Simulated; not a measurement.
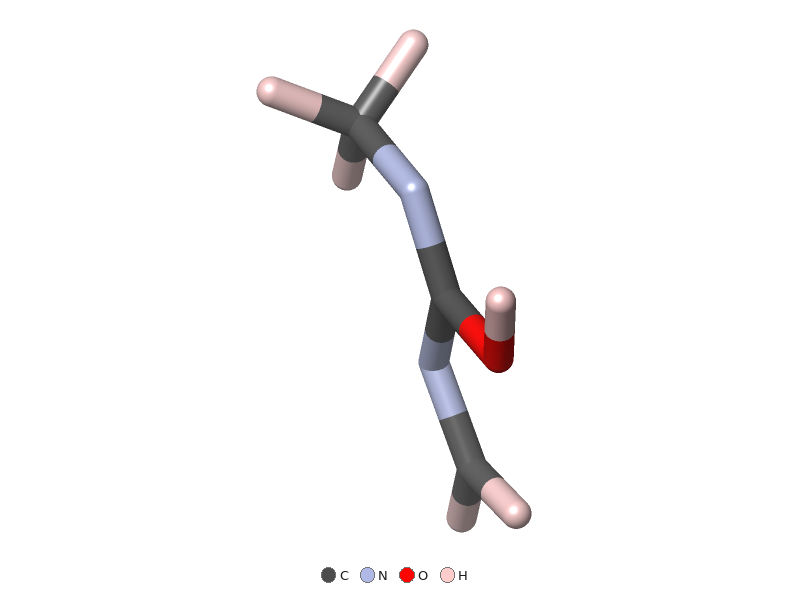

The structure as it stands in the input.

Input:

```yaml
crystal:
  periodic: [false, false, false]
  atoms:
    - {symbol: C, position_ang: [0.297182, -1.971552, -0.942732]}
    - {symbol: N, position_ang: [0.390794, -0.741081, -0.661239]}
    - {symbol: C, position_ang: [-0.416903, -0.215936, 0.351532]}
    - {symbol: O, position_ang: [-1.271371, -1.089292, 0.930835]}
    - {symbol: N, position_ang: [-0.397734, 0.982349, 0.742621]}
    - {symbol: C, position_ang: [0.497597, 1.937412, 0.149427]}
    - {symbol: H, position_ang: [-0.383395, -2.659642, -0.437508]}
    - {symbol: H, position_ang: [0.933002, -2.365942, -1.734189]}
    - {symbol: H, position_ang: [-1.747232, -0.578183, 1.597429]}
    - {symbol: H, position_ang: [1.110976, 1.526739, -0.656313]}
    - {symbol: H, position_ang: [-0.086931, 2.778634, -0.233970]}
    - {symbol: H, position_ang: [1.151015, 2.341396, 0.928307]}
basis:
  gaussian: {orbitals: "6-31G*"}
hamiltonian: {xc: {name: revPBE}, dispersion: d3bj}
md: {timestep: 2 fs, n_steps: 20, ensemble: nve, temperature: 300, initial_velocities: maxwell_boltzmann, seed: 753}
```

Command:

```sh
dft run in.yaml --threads 4 --pin off --events-out ev --progress --plain --max-ram 10444MiB
```

Output (its end):

```
mean field -8232.00114715 eV, -302.5204623071 hartree, gradient 2.4e-5 eV, S^2 0.000000; 1 other end points of the search recorded, 0 dependent functions left out
the calculation of the forces begins
reference -8232.00117594 eV, -302.5204633648 hartree; 23, 23 occupied and 79, 79 virtual orbitals, 1252 factors
md step    20: t =    40.00 fs  T =   153.6 K  F+E_penalty+E_count = -8232.61806004 eV  E_kin = 0.198600 eV  conserved = -8232.41945987 eV  (55 SCF iters, 3 dispersion substeps)
Total energy: -8232.61808882 eV, -302.5431344952 hartree
Atom 0 at     0.285408    -1.946981    -0.971692 Å, force    -0.210524    -1.008403    -0.747706 eV/Å
Atom 1 at     0.441285    -0.727581    -0.614852 Å, force     0.297630    -0.315380    -0.453982 eV/Å
Atom 2 at    -0.417511    -0.220029     0.345637 Å, force    -0.411339    -1.126312     0.107930 eV/Å
Atom 3 at    -1.270727    -1.097179     0.969517 Å, force    -0.387129     0.725933     1.143732 eV/Å
Atom 4 at    -0.463124     0.990643     0.700693 Å, force     0.171390     1.283131     0.196630 eV/Å
Atom 5 at     0.519275     1.913327     0.125753 Å, force     0.195126    -1.007490     2.065061 eV/Å
Atom 6 at    -0.479962    -2.685603    -0.646668 Å, force     0.025463     0.483845     0.388221 eV/Å
Atom 7 at     0.913384    -2.343094    -1.776035 Å, force     0.402849     0.082213    -0.108694 eV/Å
Atom 8 at    -1.594166    -0.470095     1.703127 Å, force    -0.024130    -1.030911    -0.822467 eV/Å
Atom 9 at     1.052940     1.546553    -0.741239 Å, force     0.287533    -0.169159    -0.523373 eV/Å
Atom 10 at    -0.045265     2.789970    -0.047819 Å, force    -0.341810     1.675175    -0.511425 eV/Å
Atom 11 at     1.216560     2.070596     0.993870 Å, force    -0.005060     0.407358    -0.733927 eV/Å
Dipole moment:     0.039043    -0.186165    -0.053011 e Å
```

The run converged.

The run behind this (12 atoms in its input) took 24 s on 4 threads of Arm Neoverse V1. The host was shared, and the program was a development build.
